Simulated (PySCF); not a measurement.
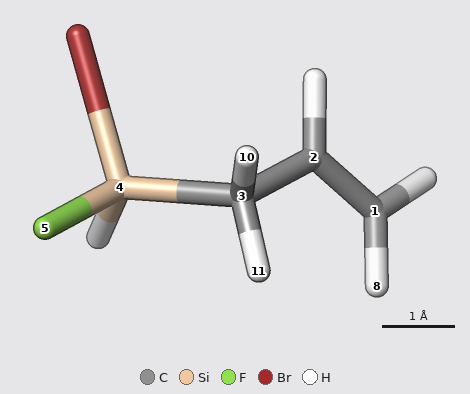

**Figure 1.** The starting structure (stick view, seen at a tilt; atoms are numbered from 1 in the order of the input). Bond lengths as drawn: Br–Si 2.22 Å, C–C 1.35 to 1.50 Å, C–H 1.05 to 1.10 Å, C–Si 1.85 Å, F–Si 1.63 Å and H–Si 1.43 Å.

C3H6BrFSi: geometry relaxation

System: C3H6BrFSi.
Method: PBE0-D3(BJ)/def2-SVP geometry optimisation, gas phase (PySCF 2.14.0).

It belongs to a series of runs on one base structure; here: H on Si replaced by allyl.

**Input**
```
{"job": {"xc": "PBE0", "basis": "def2-SVP", "d3": "d3bj", "grid": 1, "shake": 0.01, "kind": "geom"}, "charge": 0, "multiplicity": 1}
C      2.075750    -0.143360    -0.354250
C      0.973890     0.541390     0.018660
C     -0.167910    -0.056420     0.787260
Si    -1.648970    -0.299100    -0.287640
F     -2.857730    -0.913360     0.620830
Br    -2.447000     1.652040    -0.971860
H      2.850340     0.346220    -0.926740
H      2.214920    -1.151110    -0.112800
H      0.856810     1.592960    -0.228220
H     -0.404990     0.597610     1.645620
H      0.148640    -1.019350     1.219720
H     -1.554060    -1.175790    -1.419620
```

The first line tells a small driver script what to run in PySCF; the rest is the geometry in Å.

Command:
```bash
OMP_NUM_THREADS=1 python <driver script> task.json out
```

**Log**
```
step   0  E = -3080.29241394  max force = 0.045746
step   1  E = -3080.29709153  max force = 0.009354
step   2  E = -3080.29767231  max force = 0.002808
step   3  E = -3080.29759243  max force = 0.003539
step   4  E = -3080.29772646  max force = 0.001092
step   5  E = -3080.29774142  max force = 0.000175
optimisation converged
```

**Trajectory as extended XYZ (Å, eV, eV/Å), 6 frames, from step=0 to step=5**
```
12
Properties=species:S:1:pos:R:3:forces:R:3 step=0 energy=-83819.02593
C     2.0758   -0.1434   -0.3543   -1.2514   2.3524  -0.1565
C     0.9739    0.5414    0.0187    0.6387  -0.9162   0.0176
C    -0.1679   -0.0564    0.7873    0.7998   0.1644   0.1799
Si   -1.6490   -0.2991   -0.2876   -1.1824   0.4421   1.0062
F    -2.8577   -0.9134    0.6208    0.2307  -0.0416  -0.0001
Br   -2.4470    1.6520   -0.9719    0.2014   0.1254  -0.1090
H     2.8503    0.3462   -0.9267    0.3591   0.1940  -0.2147
H     2.2149   -1.1511   -0.1128    0.2037  -1.9026   0.4706
H     0.8568    1.5930   -0.2282    0.1016   0.3186  -0.2321
H    -0.4050    0.5976    1.6456   -0.3101  -0.0378  -0.1133
H     0.1486   -1.0193    1.2197   -0.1710  -0.1575  -0.0643
H    -1.5541   -1.1758   -1.4196    0.3800  -0.5412  -0.7842
12
Properties=species:S:1:pos:R:3:forces:R:3 step=1 energy=-83819.15321
C     1.9751   -0.1773   -0.5463    0.1986  -0.4810   0.1876
C     0.9749    0.5112    0.0023   -0.1446   0.2461  -0.0930
C    -0.1188   -0.0669    0.8392    0.0210   0.0127   0.1671
Si   -1.7004   -0.2401   -0.1370    0.4192   0.0449  -0.0924
F    -2.8760   -0.8052    0.8209   -0.1065   0.0175  -0.0270
Br   -2.2371    1.7664   -0.9003   -0.1971   0.0501   0.0185
H     2.7293    0.3051   -1.1712   -0.0046   0.0213  -0.0309
H     2.1058   -1.2569   -0.3432   -0.0602   0.3422  -0.1476
H     0.8933    1.5878   -0.2092    0.0181  -0.1182   0.0146
H    -0.3351    0.5695    1.7139   -0.0011   0.0093   0.0208
H     0.1538   -1.0648    1.2195   -0.0081  -0.0659   0.0036
H    -1.5293   -1.1442   -1.2967   -0.1347  -0.0791  -0.0212
12
Properties=species:S:1:pos:R:3:forces:R:3 step=2 energy=-83819.16902
C     1.9862   -0.1876   -0.5292    0.0334   0.0493  -0.0181
C     0.9909    0.5266    0.0026    0.0039  -0.1444  -0.0181
C    -0.1064   -0.0530    0.8362   -0.0667   0.0655   0.0375
Si   -1.6864   -0.2333   -0.1480    0.1274   0.0125  -0.0387
F    -2.8501   -0.8274    0.8089   -0.0727  -0.0141   0.0481
Br   -2.3383    1.7582   -0.8743   -0.0058  -0.0201   0.0326
H     2.7481    0.2862   -1.1523    0.0119  -0.0178  -0.0227
H     2.0814   -1.2662   -0.3532   -0.0024   0.0769  -0.0027
H     0.9259    1.6005   -0.2106    0.0163  -0.0120   0.0176
H    -0.3272    0.5768    1.7155   -0.0151  -0.0023  -0.0153
H     0.1663   -1.0553    1.2094   -0.0330  -0.0033  -0.0156
H    -1.5550   -1.1409   -1.3133    0.0029   0.0098  -0.0047
12
Properties=species:S:1:pos:R:3:forces:R:3 step=3 energy=-83819.16684
C     2.0096   -0.1770   -0.5373   -0.1438  -0.0771   0.0783
C     0.9942    0.5003    0.0059    0.0297   0.1820  -0.0440
C    -0.1143   -0.0593    0.8417    0.1203  -0.1094  -0.0652
Si   -1.6901   -0.2320   -0.1467   -0.0231  -0.0122  -0.0274
F    -2.8629   -0.8125    0.8111   -0.0066  -0.0083   0.0301
Br   -2.3466    1.7584   -0.8706    0.0249  -0.0111   0.0186
H     2.7582    0.3161   -1.1625   -0.0349   0.0336   0.0234
H     2.1301   -1.2514   -0.3762    0.0242  -0.0793   0.0145
H     0.9238    1.5737   -0.2011   -0.0114   0.0669  -0.0036
H    -0.3343    0.5788    1.7150    0.0203   0.0084  -0.0309
H     0.1413   -1.0638    1.2214   -0.0297  -0.0172   0.0037
H    -1.5737   -1.1466   -1.3088    0.0300   0.0237   0.0025
12
Properties=species:S:1:pos:R:3:forces:R:3 step=4 energy=-83819.17049
C     1.9992   -0.1807   -0.5329   -0.0365  -0.0200  -0.0013
C     0.9925    0.5132    0.0031    0.0015   0.0561  -0.0003
C    -0.1102   -0.0563    0.8379    0.0414  -0.0355  -0.0212
Si   -1.6860   -0.2337   -0.1482   -0.0220  -0.0104  -0.0039
F    -2.8540   -0.8243    0.8100   -0.0033  -0.0072   0.0134
Br   -2.3485    1.7580   -0.8611    0.0138  -0.0032   0.0079
H     2.7520    0.3030   -1.1600   -0.0062   0.0116   0.0085
H     2.1092   -1.2562   -0.3638    0.0107  -0.0274   0.0097
H     0.9254    1.5874   -0.2059   -0.0065   0.0174   0.0029
H    -0.3319    0.5772    1.7137    0.0031   0.0073  -0.0129
H     0.1507   -1.0611    1.2131   -0.0148  -0.0067  -0.0002
H    -1.5630   -1.1419   -1.3141    0.0190   0.0180  -0.0026
12
Properties=species:S:1:pos:R:3:forces:R:3 step=5 energy=-83819.17090
C     1.9945   -0.1801   -0.5335   -0.0025   0.0060  -0.0016
C     0.9903    0.5180    0.0020    0.0034  -0.0063   0.0007
C    -0.1089   -0.0573    0.8368    0.0079  -0.0061   0.0044
Si   -1.6849   -0.2357   -0.1479   -0.0090  -0.0030   0.0028
F    -2.8509   -0.8335    0.8088    0.0040  -0.0041  -0.0033
Br   -2.3470    1.7586   -0.8522   -0.0002   0.0018   0.0033
H     2.7481    0.3020   -1.1607    0.0000   0.0032   0.0007
H     2.1048   -1.2555   -0.3588   -0.0007   0.0000  -0.0022
H     0.9215    1.5923   -0.2068   -0.0024  -0.0001   0.0018
H    -0.3317    0.5746    1.7134   -0.0002   0.0028  -0.0027
H     0.1537   -1.0626    1.2094   -0.0034  -0.0010   0.0005
H    -1.5543   -1.1361   -1.3186    0.0032   0.0068  -0.0045
```

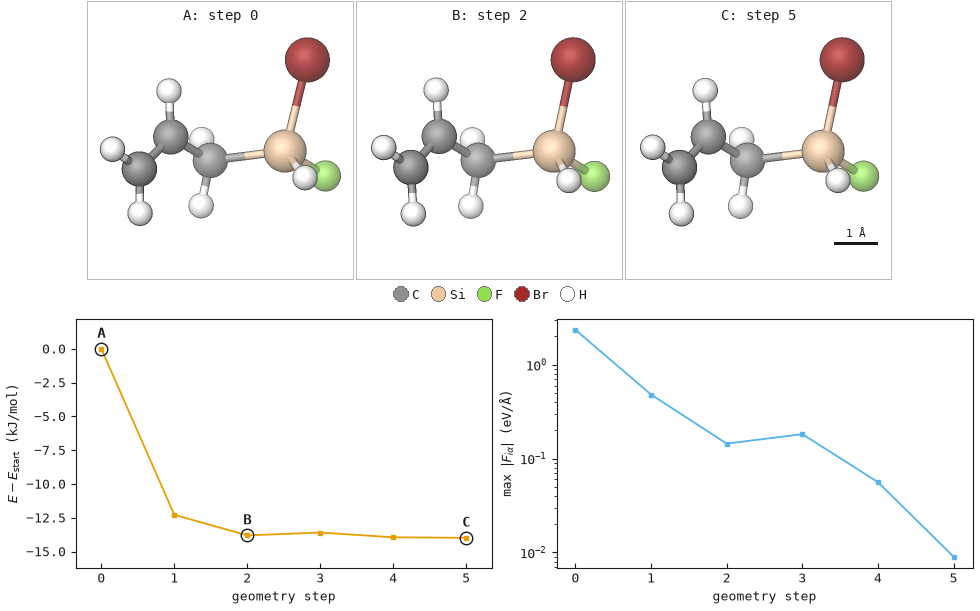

**Figure 2.** Frames of the relaxation (ball-and-stick view, seen at an oblique angle) above the curves, on which the letters mark them (steps are counted from 0).

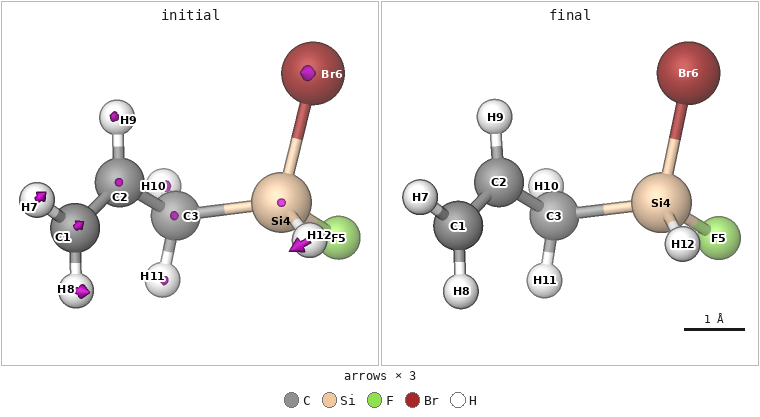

**Figure 3.** Before (left) and after (right) the relaxation, at one scale (ball-and-stick view, seen at an oblique angle). The pink arrows give the displacements, magnified 3 times. Over 5 geometry steps the energy falls by 14.0 kJ/mol. The largest force component goes from 2.4 to 0.009 eV/Å. The atom that moves furthest after the best rigid fit is H12 (0.14 Å). By element the largest moves are H 0.14 Å, Br 0.12 Å, C 0.07 Å, Si 0.04 Å, F 0.02 Å. Distances before and after: C1–H8 1.046 → 1.095 Å, Si4–H12 1.435 → 1.483 Å, C3–Si4 1.846 → 1.867 Å, C1–C2 1.350 → 1.335 Å. Among the angles that change: C3–Si4–H12 119.1° → 113.6°, F5–Si4–Br6 103.7° → 107.7°, Si4–C3–H10 111.0° → 107.7°. (Atoms are counted from 1 in the order of the input.)

**Results in brief**

```csv
quantity,value
outcome,converged
total energy,−3080.297741 hartree
dipole moment,1.92 D
point group,C1
hardware,"1 CPU thread, shared host"
wall time,44 s
peak memory,0.53 GiB
```

Hardware: one thread of Arm Neoverse V2. The machine was shared with other jobs.
